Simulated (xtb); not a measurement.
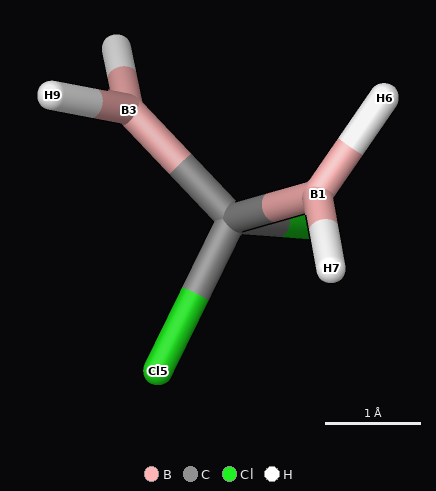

Fig. 1: The starting structure (stick view, seen at a tilt; atoms are numbered from 1 in the order of the input). Bond lengths as drawn: B–C 1.53 to 1.58 Å, B–H 1.13 to 1.25 Å and C–Cl 1.74 to 1.79 Å.

## CH4B2Cl2: geometry relaxation (part 1 of 5)

- system: CH4B2Cl2
- method: GFN1-xTB (xtb 6.7.1 later snapshot)

The geometry: force field.

Log:
```
* xtb version 6.7.1
   ID    Z sym.   atoms
    1    5 B      1, 3
    2    6 C      2
    3   17 Cl     4, 5
    4    1 H      6-9

           -------------------------------------------------
          |                Calculation Setup                |
           -------------------------------------------------

          program call               : xtb geom.xyz --opt tight --gfn 1 --parallel 1
          coordinate file            : geom.xyz
          omp threads                :                     1

           -------------------------------------------------
          |                 G F N 1 - x T B                 |
           -------------------------------------------------

      * Hamiltonian:
        H0-scaling (s, p, d)           1.850000    2.250000    2.000000
        zeta-weighting                 0.000000
      * Dispersion:
        s8                             2.400000
        a1                             0.630000
        a2                             5.000000
        s9                             0.000000
      * Repulsion:
        kExp                           1.500000
        rExp                           1.000000
      * Coulomb:
        alpha                          2.000000
        third order                    atomic
        anisotropic                    false
      * Halogen bond correction:
        rad-scale                      1.300000
        damping                        0.440000

          ...................................................
          :                      SETUP                      :
          :.................................................:
          :  # basis functions                  40          :
          :  # atomic orbitals                  38          :
          :  # shells                           20          :
          :  # electrons                        28          :
          :  # halogen bonds                     0          :
          :  max. iterations                   250          :
          :  Hamiltonian                  GFN1-xTB          :
          :  restarted?                      false          :
          :  GBSA solvation                  false          :
          :  PC potential                    false          :
          :  electronic temp.          300.0000000     K    :
          :  accuracy                    1.0000000          :
          :  -> integral cutoff          0.2500000E+02      :
          :  -> integral neglect         0.1000000E-07      :
          :  -> SCF convergence          0.1000000E-05 Eh   :
          :  -> wf. convergence          0.2000000E-04 e    :
          :  Broyden damping             0.4000000          :
          :  net charge                          0          :
          :  unpaired electrons                  0          :
          ...................................................

 iter      E             dE          RMSdq      gap      omega  full diag
   1    -15.5239834 -0.155240E+02  0.740E+00    3.16       0.0  T
   2    -15.5601242 -0.361408E-01  0.455E+00    3.20       1.0  T
   3    -15.5620012 -0.187697E-02  0.124E+00    2.73       1.0  T
   4    -15.5655673 -0.356608E-02  0.417E-01    2.87       1.0  T
   5    -15.5659368 -0.369491E-03  0.653E-02    2.98       1.0  T
   6    -15.5659491 -0.123108E-04  0.449E-02    2.94       1.0  T
   7    -15.5659570 -0.789284E-05  0.117E-03    2.95      28.5  T
   8    -15.5659570 -0.521242E-08  0.395E-04    2.95      84.4  T
   9    -15.5659570 -0.629720E-09  0.671E-05    2.95     496.9  T
  10    -15.5659570 -0.763478E-11  0.365E-05    2.95     913.0  T

   *** convergence criteria satisfied after 10 iterations ***

         #    Occupation            Energy/Eh            Energy/eV
      -------------------------------------------------------------
         1        2.0000           -0.9220293             -25.0897
       ...           ...                  ...                  ...
         8        2.0000           -0.5188952             -14.1199
         9        2.0000           -0.4927576             -13.4086
        10        2.0000           -0.4737852             -12.8924
        11        2.0000           -0.4708023             -12.8112
        12        2.0000           -0.4583165             -12.4714
        13        2.0000           -0.4529508             -12.3254
        14        2.0000           -0.4350415             -11.8381 (HOMO)
        15                         -0.3266474              -8.8885 (LUMO)
        16                         -0.2897116              -7.8835
        17                         -0.2040841              -5.5534
        18                         -0.1828331              -4.9751
        19                         -0.0980585              -2.6683
       ...                                ...                  ...
        38                          0.4589088              12.4875
      -------------------------------------------------------------
                  HL-Gap            0.1083942 Eh            2.9496 eV
             Fermi-level           -0.3808445 Eh          -10.3633 eV

 SCC (total)                   0 d,  0 h,  0 min,  0.008 sec
 SCC setup                      ...        0 min,  0.000 sec (  0.968%)
 Dispersion                     ...        0 min,  0.000 sec (  0.406%)
 classical contributions        ...        0 min,  0.000 sec (  0.097%)
 integral evaluation            ...        0 min,  0.002 sec ( 23.772%)
 iterations                     ...        0 min,  0.003 sec ( 35.494%)
 molecular gradient             ...        0 min,  0.003 sec ( 36.997%)
 printout                       ...        0 min,  0.000 sec (  2.072%)

         :::::::::::::::::::::::::::::::::::::::::::::::::::::
         ::                     SUMMARY                     ::
         :::::::::::::::::::::::::::::::::::::::::::::::::::::
         :: total energy             -15.477874449322 Eh    ::
         :: gradient norm              0.084310501446 Eh/a0 ::
         :: HOMO-LUMO gap              2.949555221539 eV    ::
         ::.................................................::
         :: SCC energy               -15.565956975486 Eh    ::
         :: -> electrostatic           0.008973752815 Eh    ::
         :: repulsion energy           0.091704461363 Eh    ::
         :: dispersion energy         -0.003621935199 Eh    ::
         :: halogen bond corr.         0.000000000000 Eh    ::
         :: add. restraining           0.000000000000 Eh    ::
         :: total charge               0.000000000000 e     ::
         :::::::::::::::::::::::::::::::::::::::::::::::::::::

      -----------------------------------------------------------
     |                   =====================                   |
     |                        A N C O P T                        |
     |                   =====================                   |
     |               Approximate Normal Coordinate               |
     |                Rational Function Optimizer                |
      -----------------------------------------------------------

          ...................................................
          :                      SETUP                      :
          :.................................................:
          :   optimization level             tight          :
          :   max. optcycles                   200          :
          :   ANC micro-cycles                  20          :
          :   degrees of freedom                21          :
          :.................................................:
          :   RF solver                   davidson          :
          :   write xtbopt.log                true          :
          :   linear?                        false          :
          :   energy convergence         0.1000000E-05 Eh   :
          :   grad. convergence          0.8000000E-03 Eh/α :
          :   maximum RF displ.          1.0000000          :
          :   Hlow (freq-cutoff)         0.1000000E-01      :
          :   Hmax (freq-cutoff)         5.0000000          :
          :   S6 in model hess.         20.0000000          :
          ...................................................

generating ANC from exact Hessian ...
Using Lindh-Hessian (1995)
 Shifting diagonal of input Hessian by    6.6752977449165314E-003
 Lowest  eigenvalues of input Hessian
    0.000000    0.000000    0.000000    0.000000    0.000000    0.000000
    0.010000    0.011323    0.012537    0.019215    0.025792    0.028931
    0.044590    0.046591    0.055400    0.063408    0.086679    0.093569
 Highest eigenvalues
    0.626243    0.729348    0.839006    1.039567    1.050613    1.195442

........................................................................
.............................. CYCLE    1 ..............................
........................................................................

 iter      E             dE          RMSdq      gap      omega  full diag
   1    -15.5659570 -0.155660E+02  0.194E-06    2.95       0.0  T
   2    -15.5659570  0.177636E-14  0.511E-07    2.95   65173.6  T
   3    -15.5659570 -0.213163E-13  0.130E-07    2.95  100000.0  T
     SCC iter.                  ...        0 min,  0.001 sec
     gradient                   ...        0 min,  0.003 sec
 * total energy  :   -15.4778744 Eh     change       -0.5330847E-11 Eh
   gradient norm :     0.0843105 Eh/α   predicted     0.0000000E+00 (-100.00%)
   displ. norm   :     0.2996169 α      lambda       -0.1301754E-01
   maximum displ.:     0.1666098 α      in ANC's #10, #5, #3, ...

........................................................................
.............................. CYCLE    2 ..............................
........................................................................

 iter      E             dE          RMSdq      gap      omega  full diag
   1    -15.5711244 -0.155711E+02  0.102E-01    3.00       0.0  T
   2    -15.5711721 -0.477411E-04  0.523E-02    2.98       1.0  T
   3    -15.5711759 -0.383861E-05  0.208E-02    2.98       1.6  T
   4    -15.5711762 -0.263958E-06  0.706E-03    2.98       4.7  T
   5    -15.5711762 -0.296404E-07  0.942E-04    2.98      35.4  T
   6    -15.5711762 -0.150124E-08  0.101E-04    2.98     328.8  T
   7    -15.5711762 -0.361773E-10  0.984E-06    2.98    3386.6  T
     SCC iter.                  ...        0 min,  0.002 sec
     gradient                   ...        0 min,  0.003 sec
 * total energy  :   -15.4856875 Eh     change       -0.7813013E-02 Eh
   gradient norm :     0.0305598 Eh/α   predicted    -0.7093065E-02 (  -9.21%)
   displ. norm   :     0.4170585 α      lambda       -0.5586877E-02
   maximum displ.:     0.2745892 α      in ANC's #1, #5, #3, ...

........................................................................
.............................. CYCLE    3 ..............................
........................................................................

 iter      E             dE          RMSdq      gap      omega  full diag
   1    -15.5758326 -0.155758E+02  0.112E-01    2.98       0.0  T
   2    -15.5758768 -0.441763E-04  0.466E-02    2.98       1.0  T
   3    -15.5758793 -0.251467E-05  0.200E-02    2.98       1.7  T
   4    -15.5758795 -0.237345E-06  0.625E-03    2.98       5.3  T
   5    -15.5758795 -0.173884E-07  0.931E-04    2.98      35.8  T
   6    -15.5758795 -0.200190E-08  0.942E-05    2.98     353.9  T
   7    -15.5758795 -0.279048E-10  0.156E-05    2.98    2142.3  T
     SCC iter.                  ...        0 min,  0.002 sec
     gradient                   ...        0 min,  0.003 sec
 * total energy  :   -15.4866633 Eh     change       -0.9758210E-03 Eh
   gradient norm :     0.0244088 Eh/α   predicted    -0.3279320E-02 ( 236.06%)
   displ. norm   :     0.1237802 α      lambda       -0.1954515E-02
   maximum displ.:     0.0570029 α      in ANC's #2, #7, #11, ...

........................................................................
.............................. CYCLE    4 ..............................
........................................................................

 iter      E             dE          RMSdq      gap      omega  full diag
   1    -15.5760499 -0.155760E+02  0.253E-02    3.04       0.0  T
   2    -15.5760523 -0.242253E-05  0.982E-03    3.05       3.4  T
   3    -15.5760525 -0.187589E-06  0.459E-03    3.05       7.3  T
   4    -15.5760525 -0.181183E-07  0.173E-03    3.05      19.3  T
   5    -15.5760525 -0.895128E-09  0.180E-04    3.05     184.9  T
   6    -15.5760525 -0.723990E-10  0.212E-05    3.05    1576.0  T
     SCC iter.                  ...        0 min,  0.001 sec
     gradient                   ...        0 min,  0.003 sec
 * total energy  :   -15.4878356 Eh     change       -0.1172343E-02 Eh
   gradient norm :     0.0089009 Eh/α   predicted    -0.9922303E-03 ( -15.36%)
   displ. norm   :     0.1346419 α      lambda       -0.4528466E-03
   maximum displ.:     0.0864293 α      in ANC's #3, #2, #5, ...

........................................................................
.............................. CYCLE    5 ..............................
........................................................................

 iter      E             dE          RMSdq      gap      omega  full diag
   1    -15.5760931 -0.155761E+02  0.348E-02    3.12       0.0  T
   2    -15.5760961 -0.299386E-05  0.143E-02    3.12       2.3  T
   3    -15.5760965 -0.403459E-06  0.257E-03    3.13      13.0  T
   4    -15.5760965 -0.513663E-08  0.782E-04    3.13      42.6  T
   5    -15.5760965 -0.170118E-09  0.266E-04    3.13     125.4  T
   6    -15.5760965 -0.749978E-10  0.228E-05    3.13    1462.4  T
   7    -15.5760965 -0.177636E-11  0.177E-06    3.13   18848.3  T
     SCC iter.                  ...        0 min,  0.002 sec
     gradient                   ...        0 min,  0.003 sec
 * total energy  :   -15.4881937 Eh     change       -0.3580623E-03 Eh
   gradient norm :     0.0049734 Eh/α   predicted    -0.2305295E-03 ( -35.62%)
   displ. norm   :     0.5963351 α      lambda       -0.1532214E-02
   maximum displ.:     0.4592891 α      in ANC's #3, #5, #2, ...

........................................................................
.............................. CYCLE    6 ..............................
........................................................................

 iter      E             dE          RMSdq      gap      omega  full diag
   1    -15.5754856 -0.155755E+02  0.220E-01    3.46       0.0  T
   2    -15.5756183 -0.132700E-03  0.763E-02    3.49       1.0  T
   3    -15.5756284 -0.101263E-04  0.198E-02    3.51       1.7  T
   4    -15.5756286 -0.216949E-06  0.628E-03    3.51       5.3  T
   5    -15.5756286 -0.306557E-07  0.272E-03    3.51      12.3  T
   6    -15.5756286 -0.609016E-08  0.191E-04    3.50     174.7  T
   7    -15.5756286 -0.829647E-10  0.281E-05    3.50    1184.5  T
     SCC iter.                  ...        0 min,  0.002 sec
     gradient                   ...        0 min,  0.003 sec
 * total energy  :   -15.4898202 Eh     change       -0.1626557E-02 Eh
   gradient norm :     0.0208933 Eh/α   predicted    -0.1038532E-02 ( -36.15%)
   displ. norm   :     0.5041210 α      lambda       -0.3081364E-02
   maximum displ.:     0.3674349 α      in ANC's #3, #4, #5, ...
```

Time and hardware: the xtb run behind this (9 atoms in its input) took 0.21 s (wall time) on one thread of Arm Neoverse V1. Launch command: `xtb geom.xyz --opt tight --gfn 1 --parallel 1 | tee xtb.out`. The host was shared with other jobs, which can slow a run.
